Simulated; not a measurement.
# I(V) of Rh(111) / 4.25 Å vacuum / Rh(111)

Wanted: I(V), the biased transmission and the potential profile of Rh(111) / 4.25 Å vacuum / Rh(111).

Program: an electronic-structure code. Level of theory: plane-wave DFT, PBE, PAW files; density and current solved under bias between two reservoirs (Landauer), atoms on ideal sites; PAW set soft_1. Results are calculated unless marked as measured.

## Step 1: Set-up

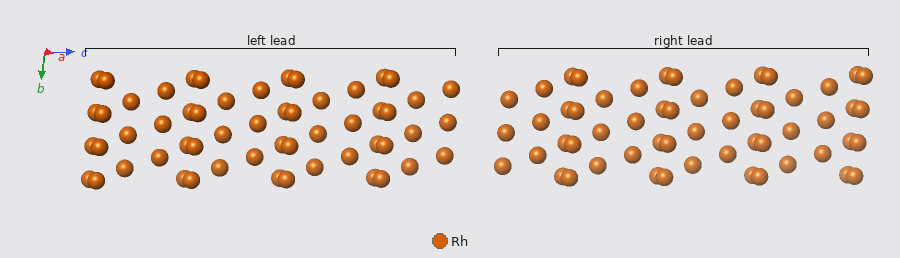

Start, viewed from the side, with the c axis across the page; rhodium orange. 1×3×1 cells are drawn. Some periodic images of atoms are drawn too.

The cell holds 24 atoms: 24 Rh. Its edges and angles: a = 2.689 Å, b = 2.689 Å, c = 66.556 Å, α = 90.0°, β = 90.0°, γ = 120.0°. It derives from Rh. Regions: left lead, 12 atoms (12 Rh); right lead, 12 atoms (12 Rh). Vacuum lies along c.

## Step 2: The bias sweep

The density is solved on a 8×8 mesh with one point along the slab's normal, since vacuum closes the cell; the transmission takes a finer 18×18 mesh, because tunnelling weighs small parts of the zone. The current is taken at 300 K, and the energy step of 0.036 eV resolves that Fermi function; the density is filled with the wider smearing of 0.1 eV, which the coarser mesh needs. The outer part of each lead acts as a reservoir.

input.yaml

```yaml
crystal:
  lattice:
    - [2.6891977995, 0.0, 0.0]
    - [-1.3445988998, 2.3289136102, 0.0]
    - [0.0, 0.0, 66.5558577926]
  atoms:
    - { symbol: Rh, position: [0.0, 0.0, 0.1051748145] }
    - { symbol: Rh, position: [0.3333333333, 0.6666666667, 0.1381654615] }
    - { symbol: Rh, position: [0.6666666667, 0.3333333333, 0.1711561085] }
    - { symbol: Rh, position: [0.0, 0.0, 0.2041467555] }
    - { symbol: Rh, position: [0.3333333333, 0.6666666667, 0.2371374025] }
    - { symbol: Rh, position: [0.6666666667, 0.3333333333, 0.2701280494] }
    - { symbol: Rh, position: [0.0, 0.0, 0.3031186964] }
    - { symbol: Rh, position: [0.3333333333, 0.6666666667, 0.3361093434] }
    - { symbol: Rh, position: [0.6666666667, 0.3333333333, 0.3690999904] }
    - { symbol: Rh, position: [0.0, 0.0, 0.4020906373] }
    - { symbol: Rh, position: [0.3333333333, 0.6666666667, 0.4350812843] }
    - { symbol: Rh, position: [0.6666666667, 0.3333333333, 0.4680719313] }
    - { symbol: Rh, position: [0.3333333333, 0.6666666667, 0.5319280687] }
    - { symbol: Rh, position: [0.6666666667, 0.3333333333, 0.5649187157] }
    - { symbol: Rh, position: [0.0, 0.0, 0.5979093627] }
    - { symbol: Rh, position: [0.3333333333, 0.6666666667, 0.6309000096] }
    - { symbol: Rh, position: [0.6666666667, 0.3333333333, 0.6638906566] }
    - { symbol: Rh, position: [0.0, 0.0, 0.6968813036] }
    - { symbol: Rh, position: [0.3333333333, 0.6666666667, 0.7298719506] }
    - { symbol: Rh, position: [0.6666666667, 0.3333333333, 0.7628625975] }
    - { symbol: Rh, position: [0.0, 0.0, 0.7958532445] }
    - { symbol: Rh, position: [0.3333333333, 0.6666666667, 0.8288438915] }
    - { symbol: Rh, position: [0.6666666667, 0.3333333333, 0.8618345385] }
    - { symbol: Rh, position: [0.0, 0.0, 0.8948251855] }
kpoints:
  mp_grid: { grid: [8, 8, 1] }
hamiltonian:
  xc: pbe
  pseudopotentials: { kind: paw, paw: { folder: soft_1 } }
scf:
  occupations: { method: fermi_dirac, width: 0.1 }
  max_iter: 80
output:
  current_voltage:
    leads: [[5, 6], [17, 18]]
    bias: [0.3, 0.6, 1.0, 1.5, 2.0]
    kmesh: [18, 18]
    de: 0.036
    electrode_ends: [11, 12]
  write_potential: true
  write_density: true
  volumetric_format: npy
  elf: true
```

Started as:

```sh
$ dft run input.yaml --threads 4 --pin off --max-ram 15360MiB --backend cpu --events-out ev --progress --plain --runs-dir out
```

Numbers of over 12 decimals in the logs are rounded to 6 here.

What it wrote:

```text
Engine: dft, aarch64-unknown-linux-gnu
Pseudopotentials: kind: paw
Pseudopotential: Rh, paw, valence charge 17, recommended cutoff 420 eV (normal), soft_1/Rh.paw
Functional definition: PBE
  parameter kappa = 0.804
  parameter beta = 0.066725
  exchange = pbe_x(kappa = kappa, mu = beta*pi^2/3)
  correlation = pbe_c(beta = beta)
Crystal: 24 atoms, lattice volume = 416.833 Å³
Basis set: ecut = 420 eV, 8257 PW (Γ)
Bands: 245, of which v1, the nominal top of the filled ones, is band 204 counted from 1 (203 counted from 0)
Symmetry: 12 space group operations
Space group: P-3m1 (ITA 164), of the structure as read, at distance tolerance 7.5e-5 Å
k-points: 10 of 64
Non-local potential: Rh, projectors of the file, l = 0: 3, l = 1: 2, l = 2: 2, l = 3: 1
PAW form: soft (Blöchl's): semilocal exchange-correlation on the pseudo side does not see the compensation charge
PAW one-centre angular grid: Rh, 590 points (default); XC on 64 Gauss nodes
Initial density: superposition of atomic densities (neutral atoms: chi_scale 0, normalization atom)
Initial wavefunctions: pseudopotential atomic-orbital guess
Functional: x = pbe(κ = 0.804, μ = 0.219515), c = pbe(β = 0.066725)
SCF iter   1: F=—  HF=-153678.482072 eV  |F-HF|=—  |Δ(HF+E_count)|=         —  Δρ=9.57e-2  dr2=4.36e1  ethr=3.10e-3  ⟨swp⟩=6.0  Hψ=8337  notcnv=0  defer=40
preconditioner: auto → LDOS  [metal: Δε(μ)=0.020 eV  Ē_g=6.108 eV  σ=0.100 eV  W_gap=0.05  n_scr=98 (ndim 8)  ℏωp=26.7 eV  f_vac=0.185  D(μ)=36.42/eV (n_scr^D=450)  β→1.0]
SCF iter   2: F=—  HF=-153682.774538 eV  |F-HF|=—  |Δ(HF+E_count)|=    4.29e0  Δρ=1.13e-1  dr2=5.07e1  ethr=3.10e-3  ⟨swp⟩=3.0  Hψ=6262  notcnv=0  defer=90
SCF iter   3: F=—  HF=-153667.795548 eV  |F-HF|=—  |Δ(HF+E_count)|=    1.50e1  Δρ=1.40e-2  dr2=6.24e-1  ethr=3.10e-3  ⟨swp⟩=2.1  Hψ=5015  notcnv=0  defer=117
SCF iter   4: F=—  HF=-153667.634295 eV  |F-HF|=—  |Δ(HF+E_count)|=   1.61e-1  Δρ=2.44e-3  dr2=1.03e-1  ethr=1.53e-4  ⟨swp⟩=3.3  Hψ=5653  notcnv=0  defer=110
SCF iter   5: F=—  HF=-153667.623255 eV  |F-HF|=—  |Δ(HF+E_count)|=   1.10e-2  Δρ=9.46e-4  dr2=5.22e-3  ethr=2.53e-5  ⟨swp⟩=2.3  Hψ=3526  notcnv=0  defer=110
SCF iter   6: F=—  HF=-153667.622705 eV  |F-HF|=—  |Δ(HF+E_count)|=   5.50e-4  Δρ=3.18e-4  dr2=1.61e-3  ethr=1.28e-6  ⟨swp⟩=3.1  Hψ=4608  notcnv=0  defer=110
SCF iter   7: F=—  HF=-153667.622853 eV  |F-HF|=—  |Δ(HF+E_count)|=   1.48e-4  Δρ=1.59e-4  dr2=2.96e-4  ethr=3.95e-7  ⟨swp⟩=2.0  Hψ=3341  notcnv=0  defer=110
SCF iter   8: F=—  HF=-153667.622850 eV  |F-HF|=—  |Δ(HF+E_count)|=   2.73e-6  Δρ=4.84e-5  dr2=2.37e-5  ethr=7.26e-8  ⟨swp⟩=2.0  Hψ=3367  notcnv=0  defer=110
SCF iter   9: F=—  HF=-153667.623294 eV  |F-HF|=—  |Δ(HF+E_count)|=   4.44e-4  Δρ=1.92e-5  dr2=3.36e-6  ethr=5.81e-9  ⟨swp⟩=2.0  Hψ=3606  notcnv=0  defer=110
[...]
bias +2 V, iteration 10: dr2 6.07e-8 eV, mean Fermi level 16.7034 eV
transmission: 152 of 1517 steps passed
transmission: 304 of 1517 steps passed
[...]
transmission: 1517 of 1517 steps passed
WARN: The output density's exchange-correlation potential varies sharply where the density is thin. Do not read a vacuum level from v_tot or v_xc, or from such a field of the output density. On a cell that repeats whose density bears no net charge and no dipole along the vacuum's axis use v_es (v_loc + v_h of the components); under efield.dipole_correction with no amplitude use v_es + v_field, which holds any externa [...]
SCF converged after 11 iterations
Free energy (F): -153667.623295 eV
Harris-Foulkes:  -153667.623295 eV  (|F-HF|=4.25e-8)
Internal energy: -153666.341877 eV  (E = F + TS)
E sigma→0 (E₀):  -153666.982586 eV
Entropy (-TS):   -1.281418 eV (-53.392 meV/atom)
Fermi energy:    16.685460 eV
--- Per-component energies (eV) ---
  E_band       = -4340.302296
  E_kinetic    = 12893.448301
  E_local      = -759184.667564  (includes V_loc(G=0)·N_el)
  E_nonlocal   = 7161.905328
  E_hartree    = 373900.029160
  E_xc         = -4840.269719
  E_vxc        = -6073.600031  (∫ρ·V_xc dr)
  E_paw        = -86481.590521  (= ΣΔE_a)
  E_vpaw       = -6937.425513  (= ΣTr[D̂ρ^β])
  E_aug_tail   = 0.001840  (compensation charges beyond the density's cutoff)
  E_ewald      = 302884.801299
  E_smearing   = -1.281418  (= −TS)
  E_closure    = -0.000000  (closes the sum)
  Σ components = -153667.623295   (vs F -153667.623295, Δ=0.00e0)
--- Band table (eV; the first three rows and the last of 10) ---
  k-point 0: bands = [... 200 lower, 15.6661, 15.6661, 15.7382, 15.7382, 15.7386, 15.7386, 15.8595, 15.9095, ... 37 higher]
  k-point 1: bands = [... 200 lower, 15.4927, 15.5231, 15.5236, 15.6113, 15.6365, 15.7196, 15.7201, 15.7533, ... 37 higher]
  k-point 2: bands = [... 200 lower, 15.7135, 15.7139, 15.7217, 15.8070, 15.8484, 15.8493, 15.9752, 15.9766, ... 37 higher]
  k-point 9: bands = [... 200 lower, 16.8367, 16.8379, 16.8847, 16.8909, 17.0104, 17.0120, 17.0229, 17.0267, ... 37 higher]
--- Current–voltage curve ---
  leads      : [5, 6] from 7.00 to 31.15 and [17, 18] from 35.40 to 59.56 Å, reservoirs outside 22.37 and 44.19
  electrodes : end at 31.15 and 35.40 Å
  density    : 262 bands, filled at a thermal energy of 1.000e-1 eV; current at 300 K
  bias (V)   current (A)   every other point   every other energy   edges, levels   drop (V)   electrons moved   misfit (meV)   iterations
        +0      0.0000e0            0.0000e0             0.0000e0        0.0000e0     +0.000            0.00e0           25.5   7
      +0.3     5.8277e-6           5.9322e-6            5.8197e-6       6.9247e-9     +0.276           4.69e-3           26.4   11
      +0.6     1.1071e-5           1.1610e-5            1.1060e-5       2.5493e-8     +0.555           9.45e-3           27.3   7
        +1     1.6739e-5           1.7599e-5            1.6764e-5       2.1356e-8     +0.925           1.49e-2           28.3   7
      +1.5     2.3879e-5           2.4053e-5            2.3861e-5       2.4739e-9     +1.389           2.10e-2           27.8   9
        +2     3.0686e-5           3.0513e-5            3.0685e-5       9.9166e-9     +1.854           2.78e-2           28.5   10
  At 0 V the conductance is 2.1271e-5 S, 3.3963e14 S/m².
```

Wall time 14 min (4 threads of Arm Neoverse V1, shared host); peak memory 3.6 GiB; 51 min of CPU time.

This step gave:

```
free energy                 : -153667.6233 eV
energy at zero smearing     : -153666.9826 eV
Fermi energy                : 16.69 eV
conductance at 0 V          : 3.40e14 S/m²
conductance at 0 V per cell : 0.2745 G₀
current at 0.3 V            : 5.83e-6 A
voltage drop at 0.3 V       : 0.2755 V
current at 0.6 V            : 1.11e-5 A
voltage drop at 0.6 V       : 0.5547 V
current at 1 V              : 1.67e-5 A
voltage drop at 1 V         : 0.9250 V
current at 1.5 V            : 2.39e-5 A
voltage drop at 1.5 V       : 1.389 V
current at 2 V              : 3.07e-5 A
voltage drop at 2 V         : 1.854 V
cell area                   : 6.263 Å²
```

Cell area 6.263 Å². The current through one cell, I by bias:

| bias (V) | current through one cell, I (μA) |
| --- | --- |
| 0.000 | 0 |
| 0.300 | 5.83 |
| 0.600 | 11.1 |
| 1.000 | 16.7 |
| 1.500 | 23.9 |
| 2.000 | 30.7 |

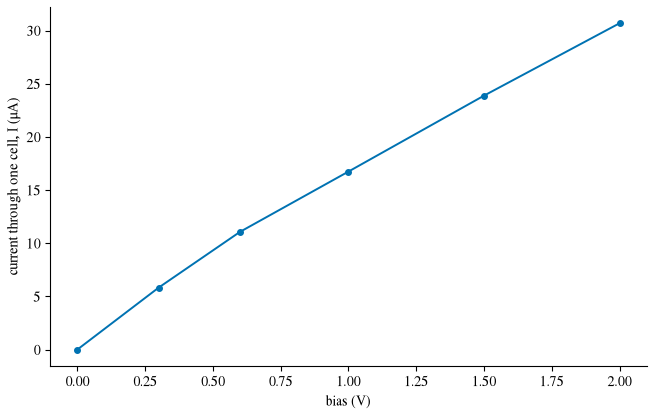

Current through one cell, I, plotted against bias.

Curves for up to five of the biases; the window between the two Fermi levels is ±V/2. Table of transmission per spin, zone mean by energy, zero at the mean Fermi level; read off at these points:

| energy (eV) | 0 V | 0.3 V | 0.6 V | 1.5 V | 2 V |
| --- | --- | --- | --- | --- | --- |
| -1.20 | - | - | - | - | 0.158 |
| -1.00 | - | - | - | 0.188 | 0.161 |
| -0.80 | - | - | - | 0.196 | 0.206 |
| -0.60 | - | - | - | 0.235 | 0.202 |
| -0.54 | - | - | 0.205 | 0.250 | 0.197 |
| -0.47 | - | - | 0.246 | 0.246 | 0.202 |
| -0.40 | - | 0.234 | 0.246 | 0.240 | 0.210 |
| -0.25 | 0.266 | 0.270 | 0.245 | 0.208 | 0.186 |
| -0.20 | 0.258 | 0.258 | 0.256 | 0.200 | 0.188 |
| -0.11 | 0.273 | 0.247 | 0.282 | 0.220 | 0.191 |
| -0.07 | 0.256 | 0.245 | 0.266 | 0.234 | 0.189 |
| 0.00 | 0.267 | 0.246 | 0.238 | 0.195 | 0.187 |
| 0.04 | 0.296 | 0.275 | 0.237 | 0.187 | 0.180 |
| 0.20 | 0.271 | 0.262 | 0.219 | 0.179 | 0.199 |
| 0.40 | - | 0.206 | 0.189 | 0.178 | 0.198 |
| 0.60 | - | - | - | 0.192 | 0.202 |
| 0.80 | - | - | - | 0.205 | 0.205 |
| 1.00 | - | - | - | 0.206 | 0.212 |
| 1.20 | - | - | - | - | 0.216 |

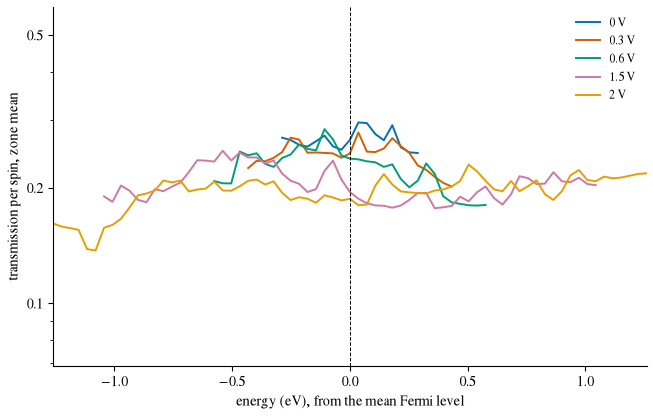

Transmission per spin, zone mean, plotted against energy.

Open channels of the leads at 0 V, zone mean against energy, zero at the Fermi level:

| energy (eV) | channels left | channels right |
| --- | --- | --- |
| -0.288 | 1.74 | 1.74 |
| -0.252 | 1.69 | 1.69 |
| -0.216 | 1.69 | 1.69 |
| -0.180 | 1.63 | 1.63 |
| -0.144 | 1.63 | 1.63 |
| -0.108 | 1.69 | 1.69 |
| -0.072 | 1.65 | 1.65 |
| -0.036 | 1.74 | 1.74 |
| 0.000 | 1.78 | 1.78 |
| 0.036 | 1.78 | 1.78 |
| 0.072 | 1.83 | 1.83 |
| 0.108 | 1.91 | 1.91 |
| 0.144 | 1.96 | 1.96 |
| 0.180 | 1.89 | 1.89 |
| 0.216 | 1.96 | 1.96 |
| 0.252 | 1.93 | 1.93 |
| 0.288 | 1.98 | 1.98 |

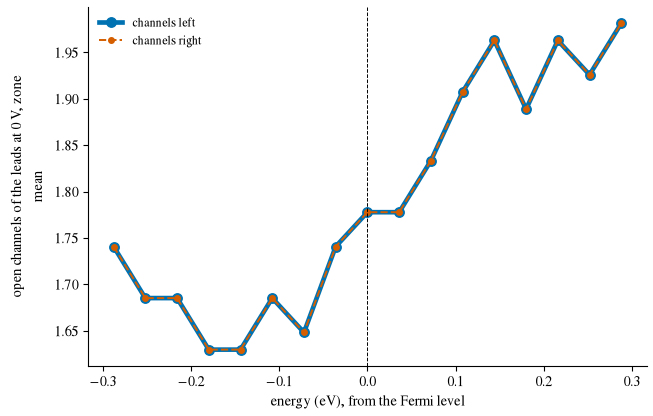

Open channels of the leads at 0 V, zone mean, plotted against energy.

Hartree potential energy less that at 0 V, planar mean against z:

| z (Å) | 0.3 V (eV) | 0.6 V (eV) | 1 V (eV) | 1.5 V (eV) | 2 V (eV) |
| --- | --- | --- | --- | --- | --- |
| 10 | 0.149 | 0.298 | 0.499 | 0.755 | 1.01 |
| 20 | 0.144 | 0.289 | 0.481 | 0.719 | 0.957 |
| 30 | 0.133 | 0.266 | 0.430 | 0.628 | 0.834 |
| 40 | -0.141 | -0.282 | -0.469 | -0.706 | -0.949 |
| 50 | -0.140 | -0.282 | -0.471 | -0.704 | -0.940 |
| 60 | -0.149 | -0.299 | -0.497 | -0.740 | -0.985 |

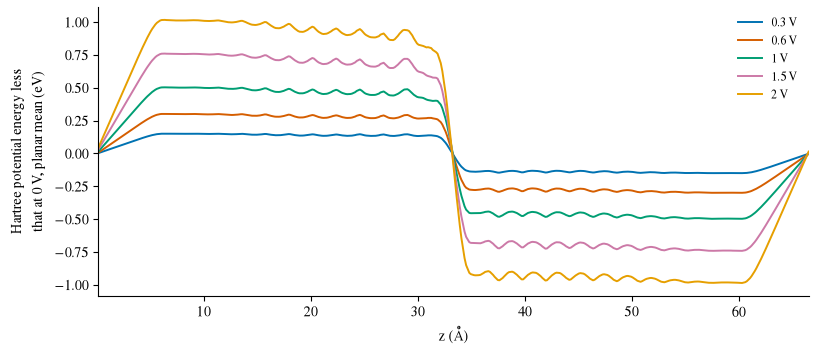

Hartree potential energy less that at 0 V, planar mean, plotted against z.

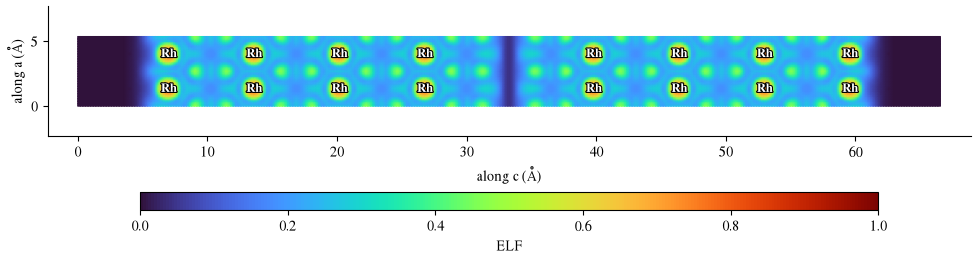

ELF in the ca plane at fractional y = 0.000, with atoms of Rh within 0.2 Å of it. It is the smooth field of the valence electrons, not physical close to the nuclei. The map starts off the cell's origin, so that atoms lie inside it.

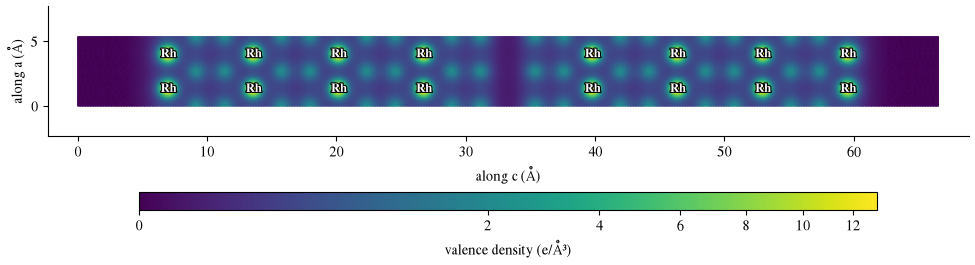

Valence density in the ca plane at fractional y = 0.000, with atoms of Rh within 0.2 Å of it. It is the smooth field of the valence electrons, not physical close to the nuclei. The map starts off the cell's origin, so that atoms lie inside it. The colour scale is stretched toward low values.

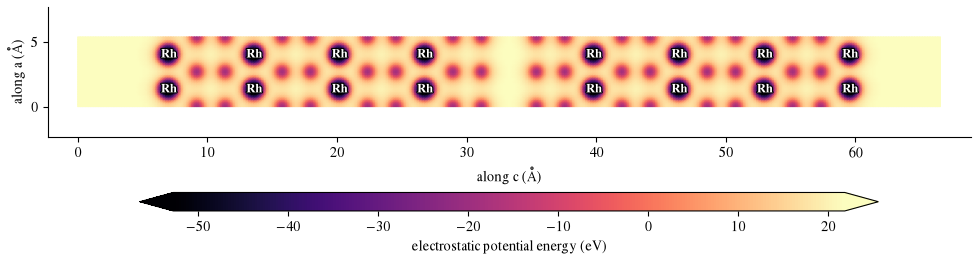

Electrostatic potential energy in the ca plane at fractional y = 0.000, with atoms of Rh within 0.2 Å of it. With pseudopotentials it is smooth inside the atoms' cores, unlike the true potential. The map starts off the cell's origin, so that atoms lie inside it.

The biased cycles converged, and the potential of a lead differs from one period to the next by at most 28 meV, within some hundredths of an eV as wanted.

By hand: at 2 V the transmission averages 0.198 per spin between −V/2 and V/2, so I ≈ G0 T V = 7.748×10⁻⁵ S × 0.198 × 2 V = 3.1e-5 A, against 3.1e-5 A from the program's sum.

## Step 3: Differences of the sweep

This step: plane-wave DFT, PBE, PAW files; density and current solved under bias between two reservoirs (Landauer), differences of the sweep; PAW set soft_1.

Table of dI/dV by differences by bias:

| bias (V) | dI/dV by differences (G0 a cell) |
| --- | --- |
| 0.150 | 0.251 |
| 0.450 | 0.226 |
| 0.800 | 0.183 |
| 1.250 | 0.184 |
| 1.750 | 0.176 |

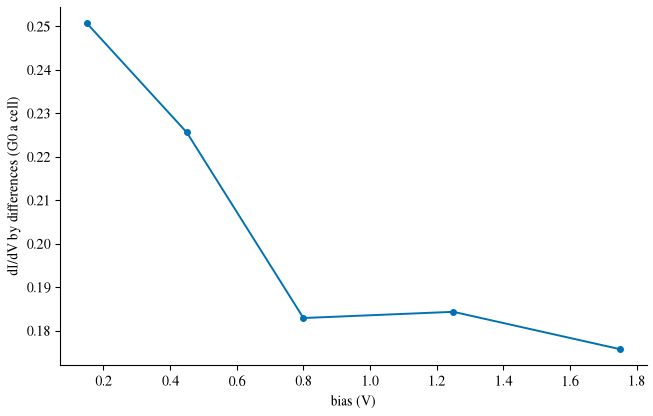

dI/dV by differences against bias.

## Step 4: Results

```yaml
conductance_at_0_v: 3.4e14 S/m²
current_density_at_0p3_v: 9.31e13 A/m²
current_density_at_0p6_v: 1.77e14 A/m²
current_density_at_1_v: 2.67e14 A/m²
current_density_at_1p5_v: 3.81e14 A/m²
current_density_at_2_v: 4.90e14 A/m²
voltage_drop_at_2_v: 1.85 V
```

What this shows: The junction passes 4.9e14 A/m² at 2 V and has a conductance of 3.4e14 S/m² at 0 V. With 0.27 G0 per surface cell the junction lies between tunnelling and contact. 92.7 % of the bias falls between the cuts in the two leads at 2 V, the rest at the reservoirs. I/V changes by a factor of 0.79 from 0.3 to 2 V: the curve is sublinear. It stays within a tenth of its first value up to 0.6 V. At such a bias the atoms are still frozen at their places and the functional is that of the ground state; both are approximations. On every other k-point the current differs by up to 5.1 % (at 1 V), a sign, though no proof, that the mesh serves. 1 further run is left out: refused by the program, or repeats without effect or without named leads.

[Logs are printed without paths, hosts, clocks, repeated set-up lines and the standing remarks that a program may print on its own settings, such as how far it seeks lower states.]

[Hosts, paths, dates, database ids (printed as entryN), source tags and the programs' standing remarks are cut or masked in the printed files.]
